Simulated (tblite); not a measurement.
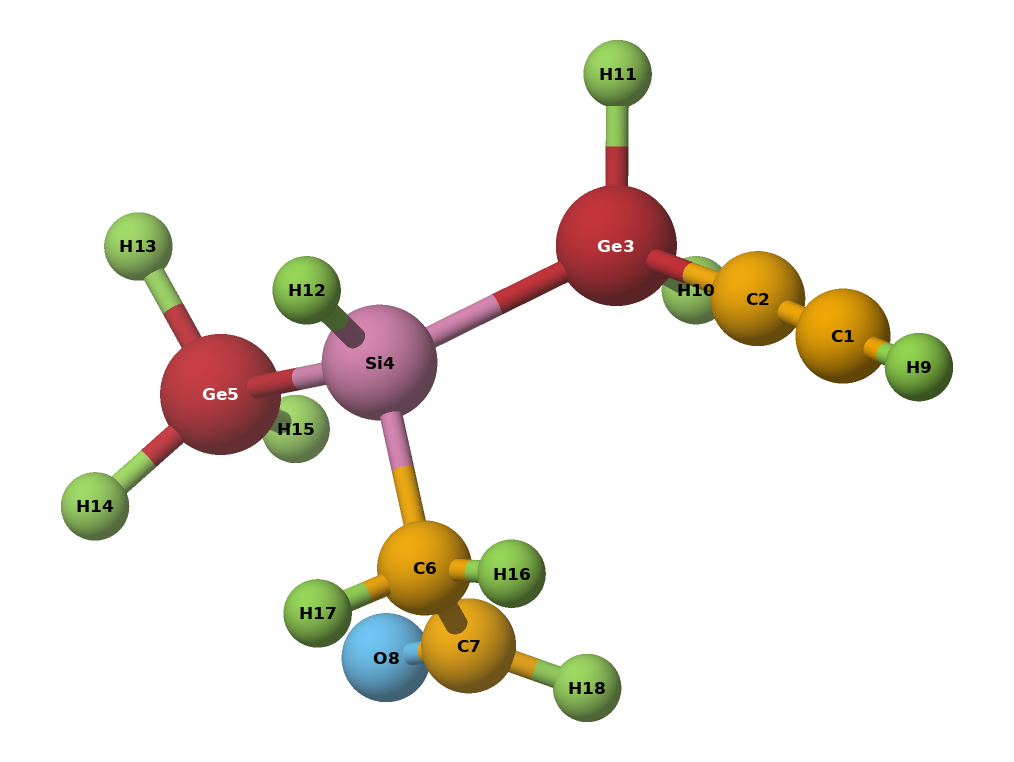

Numbered structure. Computed geometry: GFN2-xTB optimisation. A GFN2-xTB frequency run at this geometry shows a minimum.

Give the bond lengths. Leave out bonds to hydrogen.

```
   bond  length (Å)
  C1–C2       1.204
 C2–Ge3       1.902
Ge3–Si4       2.356
Si4–Ge5       2.343
 Si4–C6       1.938
  C6–C7       1.464
  C7–O8       1.210
```

The GFN2-xTB harmonic vibrations run behind this (18 atoms in its input) took 1.6 s (wall time) on one thread of Arm Neoverse N1, with a peak memory of 0.18 GiB. The host was shared with other jobs.
